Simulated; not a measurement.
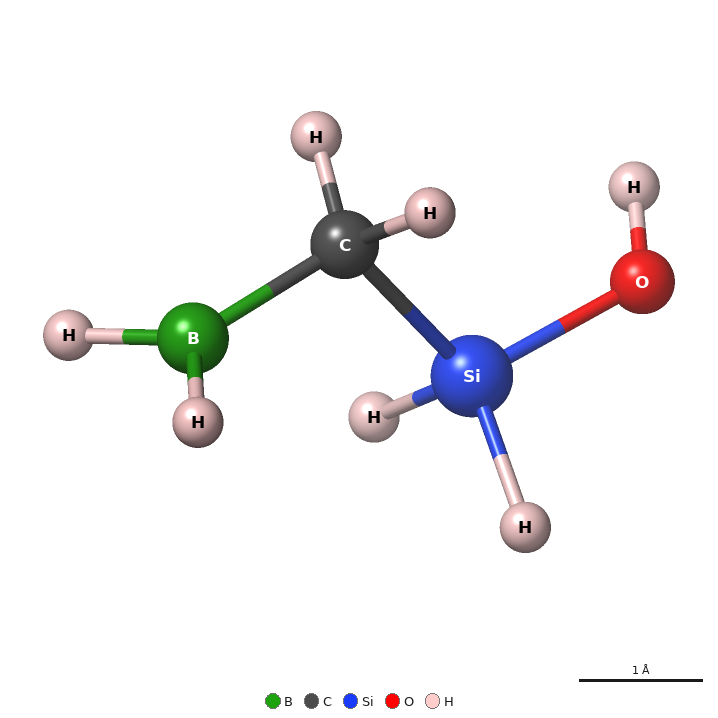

The structure as it stands in the input.

Input:

```yaml
crystal:
  periodic: [false, false, false]
  atoms:
    - {symbol: B, position_ang: [-0.666070, 1.698915, -0.205337]}
    - {symbol: C, position_ang: [-0.485668, 0.237837, -0.634242]}
    - {symbol: Si, position_ang: [0.694764, -0.651550, 0.538552]}
    - {symbol: O, position_ang: [0.986332, -2.189490, 0.022783]}
    - {symbol: H, position_ang: [0.077035, 2.549697, -0.604395]}
    - {symbol: H, position_ang: [-1.515234, 2.007548, 0.581667]}
    - {symbol: H, position_ang: [-0.010541, 0.113324, -1.613156]}
    - {symbol: H, position_ang: [-1.406770, -0.353607, -0.578487]}
    - {symbol: H, position_ang: [2.020554, 0.007063, 0.554430]}
    - {symbol: H, position_ang: [0.107323, -0.659551, 1.906243]}
    - {symbol: H, position_ang: [0.263674, -2.817285, 0.052442]}
basis:
  gaussian: {orbitals: "6-31G*"}
magnetization: {spin_polarized: true, initial_magnetization: 0}
hamiltonian: {xc: {name: BLYP}}
md: {timestep: 0.5 fs, n_steps: 20, ensemble: nve, temperature: 500, initial_velocities: maxwell_boltzmann, seed: 911}
```

Command:

```sh
dft run in.yaml --threads 2 --pin off --events-out ev --progress --plain --max-ram 4352MiB
```

Output (its end):

```
mean field -11749.70195046 eV, -431.7935824455 hartree, gradient 8.9e-6 eV, S^2 0.000000; 1 other end points of the search recorded, 0 dependent functions left out
the calculation of the forces begins
reference -11749.70228319 eV, -431.7935946729 hartree; 20, 20 occupied and 58, 58 virtual orbitals, 965 factors
md step    20: t =    10.00 fs  T =   239.5 K  F+E_penalty+E_count = -11749.70195046 eV  E_kin = 0.278599 eV  conserved = -11749.42335178 eV  (30 SCF iters)
Total energy: -11749.70228319 eV, -431.7935946729 hartree
Atom 0 at    -0.678420     1.714584    -0.193240 Å, force     1.454892     0.701943     0.281206 eV/Å
Atom 1 at    -0.582647     0.285048    -0.732015 Å, force     0.469600    -0.843236     1.172670 eV/Å
Atom 2 at     0.714493    -0.636640     0.576019 Å, force    -1.306602    -1.076439    -1.348440 eV/Å
Atom 3 at     1.006158    -2.263279     0.001656 Å, force     0.811307     2.224274     0.217491 eV/Å
Atom 4 at     0.287303     2.479842    -0.466681 Å, force    -0.945299    -0.455430     0.104835 eV/Å
Atom 5 at    -1.416276     2.095051     0.691226 Å, force    -0.183125    -0.167285    -0.385415 eV/Å
Atom 6 at     0.045799     0.106121    -1.605930 Å, force    -0.093555     0.122017    -0.607405 eV/Å
Atom 7 at    -1.479405    -0.364336    -0.725347 Å, force     0.109688     0.073412    -0.048480 eV/Å
Atom 8 at     1.967171     0.097723     0.583201 Å, force     0.731366     0.105562    -0.202411 eV/Å
Atom 9 at     0.164533    -0.576374     1.938624 Å, force    -0.231482    -0.204774     0.472030 eV/Å
Atom 10 at     0.390541    -2.965680     0.210358 Å, force    -0.816791    -0.480045     0.343918 eV/Å
Dipole moment:    -0.188590    -0.378197     0.072912 e Å
```

The run converged.

Timing: the run behind this (11 atoms in its input) took 35 s on 2 threads of AMD EPYC 7B13. The host was shared, and the program was a development build.
